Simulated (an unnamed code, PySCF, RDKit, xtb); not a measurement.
# Which structure has the formula BeCSO?, part 2 of 2

Only the formula BeCSO is given. Aim: find the structure of lowest free energy at 298.15 K, then its properties.

xtb, the unnamed code and PySCF; isolated molecules. Earlier steps stand in the parts before.

### 12 Density, orbitals and dipole (PBE0/def2-TZVPD)

The input, input.yaml:

```yaml
crystal:
  periodic: [false, false, false]
  atoms:
    - symbol: C
      position_ang: [0.000000, 0.000000, -1.007133]
    - symbol: Be
      position_ang: [0.000000, 0.000000, 0.692408]
    - symbol: O
      position_ang: [0.000000, 0.000000, -2.133007]
    - symbol: S
      position_ang: [0.000000, 0.000000, 2.447731]
basis:
  gaussian: {orbitals: def2-TZVPD}
hamiltonian: {xc: pbe0}
output: {forces: true, orbitals: {seedname: orbitals}}
```

The run is started by

```console
$ dft run input.yaml --threads 2 --pin off --max-ram 4350MiB --events-out events.jsonl --progress --plain --runs-dir runs
```

What it wrote, shortened:

```text
Warning: RAYON_NUM_THREADS=2 ignored (pool sized by the plan → 2); use --threads N
Functional definition: PBE0
  name "PBE0"
[...]
830 factors; their error is unknown
[...]
mean field -14314.14856052 eV, -526.0352571207 hartree, gradient 2.8e-5 eV, S^2 0.000000; 0 other end points of the search recorded, 0 dependent functions left out
[...]
reference -14314.14860388 eV, -526.0352587141 hartree; 17, 17 occupied and 128, 128 virtual orbitals, 830 factors
Total energy: -14314.14860388 eV, -526.0352587141 hartree
Atom 0 at     0.000000     0.000000    -1.007133 Å, force    -0.000000    -0.000000    -0.565754 eV/Å
Atom 1 at     0.000000     0.000000     0.692408 Å, force    -0.000000     0.000000     0.231808 eV/Å
Atom 2 at     0.000000     0.000000    -2.133007 Å, force     0.000000     0.000000     0.448095 eV/Å
Atom 3 at     0.000000     0.000000     2.447731 Å, force     0.000000    -0.000000    -0.114149 eV/Å
Dipole moment:    -0.000000    -0.000000    -1.185252 e Å
```

Wall time 2.1 s (2 threads of Arm Neoverse V1, shared host).

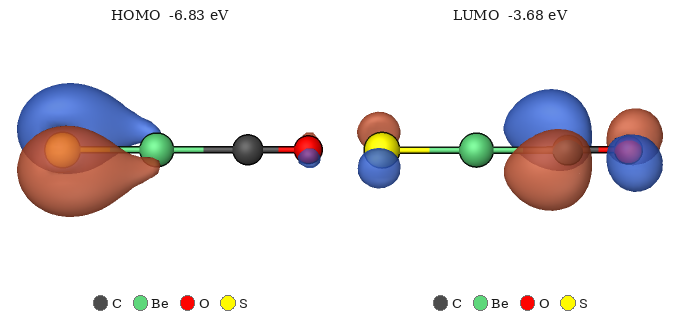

Frontier orbitals of this run, surfaces at ±0.2 Å^-3/2.

### 13 Frequencies after a tight-binding relaxation (GFN2-xTB)

The input, start.xyz:

```xyz
4
c539a
C      0.000000     0.000000    -1.007133
Be     0.000000     0.000000     0.692408
O      0.000000     0.000000    -2.133007
S      0.000000     0.000000     2.447731
```

The run is started by

```console
$ xtb start.xyz --gfn 2 --ohess tight
```

What it wrote, shortened:

```text
* xtb version 6.7.1
[...]
          :  # basis functions                  22          :
[...]
          :  # electrons                        18          :
[...]
          :  Hamiltonian                  GFN2-xTB          :
[...]
          :  net charge                          0          :
          :  unpaired electrons                  0          :
[...]
   *** convergence criteria satisfied after 31 iterations ***
[...]
   *** GEOMETRY OPTIMIZATION CONVERGED AFTER 5 ITERATIONS ***
[...]
   *** convergence criteria satisfied after 3 iterations ***
[...]
         ::                     SUMMARY                     ::
         :::::::::::::::::::::::::::::::::::::::::::::::::::::
         :: total energy             -10.077339709394 Eh    ::
         :: gradient norm              0.000262335359 Eh/a0 ::
         :: HOMO-LUMO gap              1.116376639559 eV    ::
         ::.................................................::
         :: SCC energy               -10.173053869296 Eh    ::
         :: -> isotropic ES           -0.029582134982 Eh    ::
         :: -> anisotropic ES          0.002054208502 Eh    ::
         :: -> anisotropic XC          0.003155091583 Eh    ::
         :: -> dispersion             -0.001445251450 Eh    ::
         :: repulsion energy           0.095714159902 Eh    ::
         :: add. restraining           0.000000000000 Eh    ::
         :: total charge               0.000000000000 e     ::
         :::::::::::::::::::::::::::::::::::::::::::::::::::::
[...]
         9        2.0000           -0.3763395             -10.2407 (HOMO)
        10                         -0.3353136              -9.1243 (LUMO)
[...]
     #   Z          covCN         q      C6AA      α(0)
     1   6          1.696     0.058    29.962     8.866
     2   4          1.680     0.534    13.978     8.753
     3   8          0.856    -0.070    16.076     5.376
     4  16          0.839    -0.522   162.443    21.558
[...]
molecular dipole:
                 x           y           z       tot (Debye)
 q only:       -0.000      -0.000      -1.603
   full:       -0.000      -0.000      -2.249       5.716
molecular quadrupole (traceless):
[...]
          | TOTAL ENERGY              -10.077339709528 Eh   |
          | TOTAL ENTHALPY            -10.061657065724 Eh   |
          | TOTAL FREE ENERGY         -10.094372277786 Eh   |
          | GRADIENT NORM               0.000263781387 Eh/α |
[...]
```

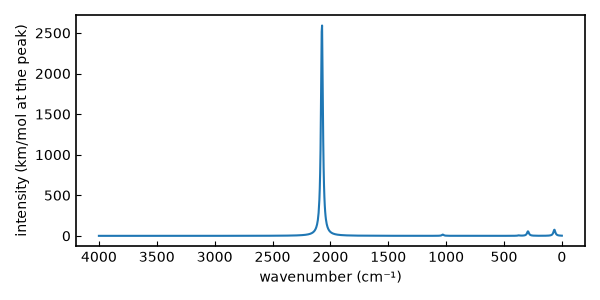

Harmonic infrared spectrum, unscaled, lines broadened by 10 cm⁻¹.

### 14 Electronic excitations (TD-PBE0/def2-SVPD)

An in-house driver calls PySCF's response routines at TD-PBE0/def2-SVPD; it has no typed input.

What it wrote:

```text
coarse grid: 4864 points
cycle   1  E = -525.5435212540  dE =  5.919e-01  |g| = 6.799e-01  |ddm| = 4.472e+00
cycle   2  E = -522.2920914757  dE =  3.251e+00  |g| = 2.516e+00  |ddm| = 3.894e+00
cycle   3  E = -525.5290663303  dE = -3.237e+00  |g| = 9.343e-01  |ddm| = 3.219e+00
cycle   4  E = -525.6721588809  dE = -1.431e-01  |g| = 3.216e-01  |ddm| = 1.066e+00
cycle   5  E = -525.7085679940  dE = -3.641e-02  |g| = 4.880e-02  |ddm| = 5.774e-01
cycle   6  E = -525.7080687664  dE =  4.992e-04  |g| = 5.474e-02  |ddm| = 2.148e-01
cycle   7  E = -525.7094017172  dE = -1.333e-03  |g| = 9.036e-03  |ddm| = 9.126e-02
cycle   8  E = -525.7094342582  dE = -3.254e-05  |g| = 1.444e-03  |ddm| = 1.820e-02
cycle   9  E = -525.7094349778  dE = -7.196e-07  |g| = 2.953e-04  |ddm| = 4.535e-03
final grid: 45192 points
cycle  10  E = -525.7632980234  dE =  3.932e-06  |g| = 1.095e-02  |ddm| = 7.654e-02
cycle  11  E = -525.7631831041  dE =  1.149e-04  |g| = 2.528e-02  |ddm| = 3.071e-02
cycle  12  E = -525.7633195864  dE = -1.365e-04  |g| = 2.419e-03  |ddm| = 2.446e-02
cycle  13  E = -525.7633220577  dE = -2.471e-06  |g| = 4.954e-04  |ddm| = 4.518e-03
cycle  14  E = -525.7633221494  dE = -9.171e-08  |g| = 7.510e-05  |ddm| = 1.417e-03
cycle  15  E = -525.7633221511  dE = -1.643e-09  |g| = 1.981e-05  |ddm| = 2.509e-04
cycle  16  E = -525.7633221512  dE = -9.527e-11  |g| = 4.728e-06  |ddm| = 6.504e-05
converged SCF energy = -525.7633221512

Static polarisability (au): isotropic 67.097, principal 42.550 42.550 116.192

Singlet excitations
state   eV       nm        f      main configurations
  1   1.7571    705.6   0.00000   H-1->L+1 0.30, H->L 0.30, H-1->L 0.20
  2   1.9395    639.3   0.00000   H->L+1 0.30, H-1->L 0.30, H-1->L+1 0.20
  3   1.9395    639.3   0.00000   H->L 0.30, H-1->L+1 0.30, H->L+1 0.20
  4   3.4299    361.5   0.00349   H-2->L 0.82, H-2->L+1 0.18
  5   3.4299    361.5   0.00349   H-2->L+1 0.82, H-2->L 0.18
  6   3.8429    322.6   0.45605   H->L+1 0.29, H-1->L 0.29, H->L 0.19
  7   5.8213    213.0   0.10438   H->L+2 0.87, H->L+3 0.09
  8   5.8213    213.0   0.10438   H-1->L+2 0.87, H-1->L+3 0.09

Triplet excitations (Tamm-Dancoff, eV): 1.3100 1.5005 1.5005
```

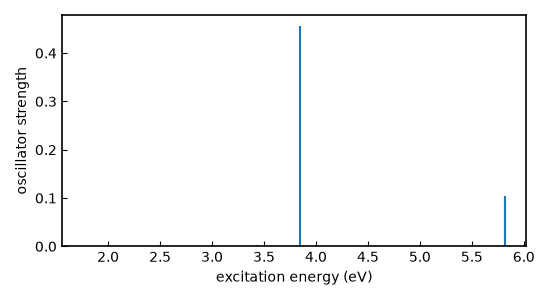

Vertical excitations as sticks.

The roots found:

| excited state | energy (eV) | strength |
| --- | --- | --- |
| 1 | 1.757 | 0.0000 |
| 2 | 1.940 | 0.0000 |
| 3 | 1.940 | 0.0000 |
| 4 | 3.430 | 0.0035 |
| 5 | 3.430 | 0.0035 |
| 6 | 3.843 | 0.4561 |
| 7 | 5.821 | 0.1044 |
| 8 | 5.821 | 0.1044 |

### 15 NMR shieldings (GIAO PBE0/pcSseg-1)

An in-house driver calls PySCF's response routines at GIAO PBE0/pcSseg-1; it has no typed input.

What it wrote:

```text
coarse grid: 4864 points
cycle   1  E = -525.7450421380  dE =  6.163e-01  |g| = 7.061e-01  |ddm| = 1.949e+00
cycle   2  E = -522.5188510743  dE =  3.226e+00  |g| = 2.613e+00  |ddm| = 2.893e+00
cycle   3  E = -525.7210933539  dE = -3.202e+00  |g| = 9.936e-01  |ddm| = 2.628e+00
cycle   4  E = -525.8678578767  dE = -1.468e-01  |g| = 3.726e-01  |ddm| = 7.105e-01
cycle   5  E = -525.9163191574  dE = -4.846e-02  |g| = 5.520e-02  |ddm| = 3.383e-01
cycle   6  E = -525.9159442439  dE =  3.749e-04  |g| = 5.677e-02  |ddm| = 7.169e-02
cycle   7  E = -525.9173396151  dE = -1.395e-03  |g| = 4.814e-03  |ddm| = 6.170e-02
cycle   8  E = -525.9173453777  dE = -5.763e-06  |g| = 1.320e-03  |ddm| = 5.625e-03
final grid: 45192 points
cycle   9  E = -525.9444035549  dE =  1.238e-05  |g| = 1.387e-02  |ddm| = 1.537e-02
cycle  10  E = -525.9442455196  dE =  1.580e-04  |g| = 3.172e-02  |ddm| = 1.972e-02
cycle  11  E = -525.9444375202  dE = -1.920e-04  |g| = 1.806e-03  |ddm| = 1.515e-02
cycle  12  E = -525.9444388091  dE = -1.289e-06  |g| = 5.599e-04  |ddm| = 2.534e-03
cycle  13  E = -525.9444389208  dE = -1.117e-07  |g| = 5.907e-05  |ddm| = 5.864e-04
cycle  14  E = -525.9444389216  dE = -8.083e-10  |g| = 1.223e-05  |ddm| = 5.087e-05
converged SCF energy = -525.9444389216

GIAO shielding tensors (ppm)
atom      isotropic    diamagn.    paramagn.     s11        s22        s33       span
  0 C       29.019     261.518    -232.499    -95.851    -95.851    278.759    374.610
  1 Be      95.126     149.702     -54.576     58.688     58.688    168.001    109.313
  2 O      -37.053     398.998    -436.050   -261.242   -261.242    411.326    672.568
  3 S      142.885    1058.358    -915.472   -314.979   -314.979   1058.614   1373.593
```

Isotropic shieldings (absolute, not shifts):

| atoms | shielding (ppm) |
| --- | --- |
| C1 | 29.0 |
| Be2 | 95.1 |
| O3 | -37.1 |
| S4 | 142.9 |

### 16 The cation at the same geometry (PBE0/def2-TZVPD)

The input, input.yaml:

```yaml
crystal:
  periodic: [false, false, false]
  atoms:
    - {symbol: C, position_ang: [0.000000, 0.000000, -1.007133]}
    - {symbol: Be, position_ang: [0.000000, 0.000000, 0.692408]}
    - {symbol: O, position_ang: [0.000000, 0.000000, -2.133007]}
    - {symbol: S, position_ang: [0.000000, 0.000000, 2.447731]}
basis:
  gaussian: {orbitals: def2-TZVPD}
hamiltonian: {xc: {name: PBE0}}
magnetization: {spin_polarized: true, initial_magnetization: 1}
total_charge: 1
```

The run is started by

```console
$ dft run input.yaml --threads 2 --pin off --max-ram 4350MiB --events-out events.jsonl --progress --plain --runs-dir runs
```

What it wrote:

```text
Warning: RAYON_NUM_THREADS=2 ignored (pool sized by the plan → 2); use --threads N
Functional definition: PBE0
  name "PBE0"
  parameter a = 0.25
  parameter kappa = 0.804
  parameter beta = 0.06672455060314922
  exchange = (1 - a)*pbe_x(kappa = kappa, mu = beta*pi^2/3) + a*exact_x
  correlation = pbe_c(beta = beta)
830 factors; their error is unknown
mean field evaluation 1: about -14298.6037 eV, gradient 4.5e1 eV
mean field evaluation 2: about -14273.9351 eV, gradient 9.0e1 eV
mean field evaluation 4: about -14305.3378 eV, gradient 2.0e0 eV
mean field evaluation 8: about -14305.3545 eV, gradient 4.5e-2 eV
mean field evaluation 16: about -14305.3925 eV, gradient 7.0e-4 eV
mean field -14305.39252627 eV, -525.7134787972 hartree, gradient 3.2e-5 eV, S^2 0.756486; 0 other end points of the search recorded, 0 dependent functions left out
reference -14305.39256416 eV, -525.7134801894 hartree; 17, 16 occupied and 128, 129 virtual orbitals, 830 factors
Total energy: -14305.39256416 eV, -525.7134801894 hartree
```

It took 3.6 s on 2 threads of Arm Neoverse V1, shared host.

Difference from the parent: 8.76 eV.

### 17 The anion at the same geometry (PBE0/def2-TZVPD)

The input, input.yaml:

```yaml
crystal:
  periodic: [false, false, false]
  atoms:
    - symbol: C
      position_ang: [0.000000, 0.000000, -1.007133]
    - symbol: Be
      position_ang: [0.000000, 0.000000, 0.692408]
    - symbol: O
      position_ang: [0.000000, 0.000000, -2.133007]
    - symbol: S
      position_ang: [0.000000, 0.000000, 2.447731]
basis:
  gaussian: {orbitals: def2-TZVPD}
total_charge: -1
hamiltonian: {xc: {name: PBE0}}
scf: {lower_state_search: "off"}
magnetization: {spin_polarized: true, initial_magnetization: 1}
```

The run is started by

```console
$ dft run input.yaml --threads 2 --pin off --max-ram 4350MiB --events-out events.jsonl --progress --plain --runs-dir runs
```

What it wrote, shortened:

```text
Warning: RAYON_NUM_THREADS=2 ignored (pool sized by the plan → 2); use --threads N
Functional definition: PBE0
  name "PBE0"
[...]
830 factors; their error is unknown
[...]
mean field -14315.81446358 eV, -526.0964779288 hartree, gradient 8.5e-6 eV, S^2 0.753320; 0 other end points of the search recorded, 0 dependent functions left out
reference -14315.81450401 eV, -526.0964794149 hartree; 18, 17 occupied and 127, 128 virtual orbitals, 830 factors
Total energy: -14315.81450401 eV, -526.0964794149 hartree
Checks for a lower state left out: stability, starts, cluster_reference, orbital_swaps, neighbouring_geometries, increment
```

It took 2.2 s on 2 threads of Arm Neoverse V1, shared host.

Parent less the species with the added electron: 1.67 eV.

### 18 The triplet at the same geometry (PBE0/def2-TZVPD)

The input, input.yaml:

```yaml
crystal:
  periodic: [false, false, false]
  atoms:
    - {symbol: C, position_ang: [0.000000, 0.000000, -1.007133]}
    - {symbol: Be, position_ang: [0.000000, 0.000000, 0.692408]}
    - {symbol: O, position_ang: [0.000000, 0.000000, -2.133007]}
    - {symbol: S, position_ang: [0.000000, 0.000000, 2.447731]}
basis:
  gaussian:
    orbitals: def2-TZVPD
magnetization:
  spin_polarized: true
  initial_magnetization: 2
hamiltonian:
  xc: pbe0
```

The run is started by

```console
$ dft run input.yaml --threads 2 --pin off --max-ram 4350MiB --events-out events.jsonl --progress --plain --runs-dir runs
```

What it wrote:

```text
Warning: RAYON_NUM_THREADS=2 ignored (pool sized by the plan → 2); use --threads N
Functional definition: PBE0
  name "PBE0"
  parameter a = 0.25
  parameter kappa = 0.804
  parameter beta = 0.06672455060314922
  exchange = (1 - a)*pbe_x(kappa = kappa, mu = beta*pi^2/3) + a*exact_x
  correlation = pbe_c(beta = beta)
830 factors; their error is unknown
mean field evaluation 1: about -14309.3744 eV, gradient 2.8e1 eV
mean field evaluation 2: about -14303.2644 eV, gradient 4.9e1 eV
mean field evaluation 4: about -14312.4586 eV, gradient 2.3e0 eV
mean field evaluation 8: about -14312.4893 eV, gradient 5.8e-2 eV
mean field evaluation 16: about -14312.5278 eV, gradient 3.0e-4 eV
mean field evaluation 32: about -14312.3691 eV, gradient 2.6e0 eV
mean field -14312.52776156 eV, -525.9756938574 hartree, gradient 6.0e-6 eV, S^2 2.007169; 1 other end points of the search recorded, 0 dependent functions left out
reference -14312.52781108 eV, -525.9756956775 hartree; 18, 16 occupied and 127, 129 virtual orbitals, 830 factors
Total energy: -14312.52781108 eV, -525.9756956775 hartree
```

It took 7.5 s on 2 threads of Arm Neoverse V1, shared host; peak memory 0.4 GiB.

It lies 1.62 eV above the singlet.

### 19 Stability of the closed-shell solution (PBE0/def2-SVP)

The input, mol.xyz:

```xyz
4
CBeOS
C      0.000000     0.000000    -1.007133
Be     0.000000     0.000000     0.692408
O      0.000000     0.000000    -2.133007
S      0.000000     0.000000     2.447731
```

The input, input.py:

```python
from pyscf import gto, dft

mol = gto.M(
    atom='mol.xyz',
    verbose=3,
    basis='def2-svp',
    charge=0,
    max_memory=3100,
)

myscf = dft.RKS(mol, xc='pbe0')
myscf = myscf.density_fit(auxbasis='def2-universal-jkfit')
myscf.grids.level = 3
myscf.max_cycle = 100
myscf.kernel()
if not myscf.converged:
    myscf = myscf.newton().run(myscf.mo_coeff, myscf.mo_occ)

e_tot = myscf.e_tot
print('E(%s) = %.9f' % ('PBE0', e_tot))
mo_i, mo_e, stable_i, stable_e = myscf.stability(internal=True, external=True, return_status=True)
print('stable: internal', stable_i, 'external', stable_e)
```

The run is started by

```console
$ OMP_NUM_THREADS=2 python input.py
```

What it wrote:

```text
converged SCF energy = -525.752878373314
E(PBE0) = -525.752878373
<class 'pyscf.df.df_jk.DFRKS'> wavefunction is stable in the internal stability analysis
<class 'pyscf.df.df_jk.DFRKS'> wavefunction is stable in the real -> complex stability analysis
<class 'pyscf.df.df_jk.DFRKS'> wavefunction is stable in the RHF/RKS -> UHF/UKS stability analysis
stable: internal True external True
```

### 20 Summary of results

The summary covers parts 1 to 2.

| quantity | value |
| --- | --- |
| lowest structure found | [O][C][Be][S] ‡, singlet, C∞v |
| next finalist | [Be]1[O][C][S]1 ‡, singlet, 21.5 kcal/mol higher in G |
| share at equilibrium, among the finalists | 100.0 % |
| funnel | 16 starts, 9 minima at GFN2-xTB, 9 screening runs, 3 relaxed, 2 ranked |
| harmonic wavenumbers, lowest and highest (B3LYP-D4/def2-TZVP) | 66 and 2209 cm⁻¹ |
| rotational constants, same geometry | 0.06485 cm⁻¹ |
| dipole moment (PBE0/def2-TZVPD) | 5.69 D |
| HOMO energy (PBE0/def2-TZVPD) | -6.83 eV |
| LUMO energy (PBE0/def2-TZVPD) | -3.68 eV |
| HOMO–LUMO gap (PBE0/def2-TZVPD) | 3.15 eV |
| lowest excitation (TD-PBE0/def2-SVPD) | 1.76 eV (f = 0.000) |
| lowest triplet excitation, same level, Tamm-Dancoff | 1.31 eV |
| vertical ionisation energy | 8.76 eV |
| vertical electron affinity | 1.67 eV |
| vertical triplet less singlet | +1.62 eV |

**Reading.** `[O][C][Be][S]` ‡ comes out lowest. Among the finalists first place is clear (21.5 kcal/mol); structures outside the list aren't covered. B3LYP-D4/def2-TZVP, HF/def2-TZVPP and MP2/def2-TZVPP already put its bonding pattern lowest among the structures in one piece. A large T1 diagnostic among the finalists warns that one reference determinant may not suffice. It concerns: the winner; the finalist [Be]1[O][C][S]1 ‡ (singlet). Lowest found is not proven lowest: the search is finite, and each finalist counts with one conformer. The lowest isomer need not be the one that is made and kept in a bottle, which depends on barriers.

‡ marks the bonded skeleton alone, with all bonds drawn single: no Lewis structure was assigned that passes a check against the bond lengths.
